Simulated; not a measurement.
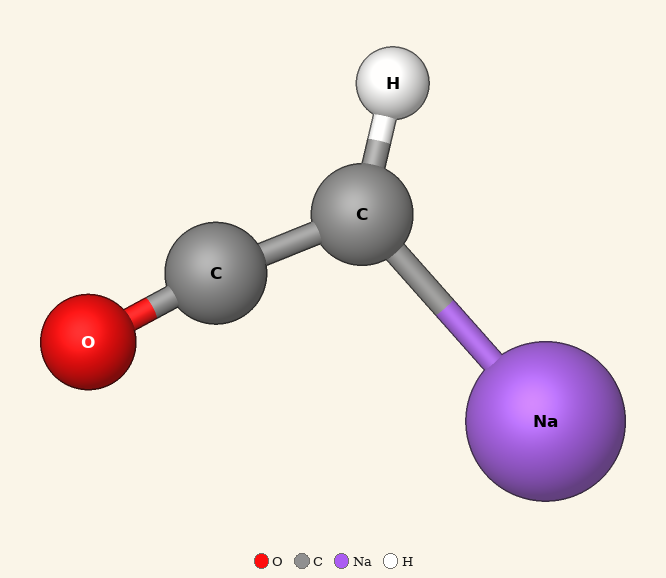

The computed structure is the end point of a PBE-D4/def2-SVP optimisation. No frequency run is at hand to confirm it as a minimum. Level of theory: RKS PBE-D4/def2-SVP.

Computed properties:

The species is C2HNaO.
- dipole moment: 8.00 D

Time and hardware: the run behind this (5 atoms in its input) took 6 s of wall time on 2 threads of AMD EPYC 9R45. The host was shared, and the program was a development build.
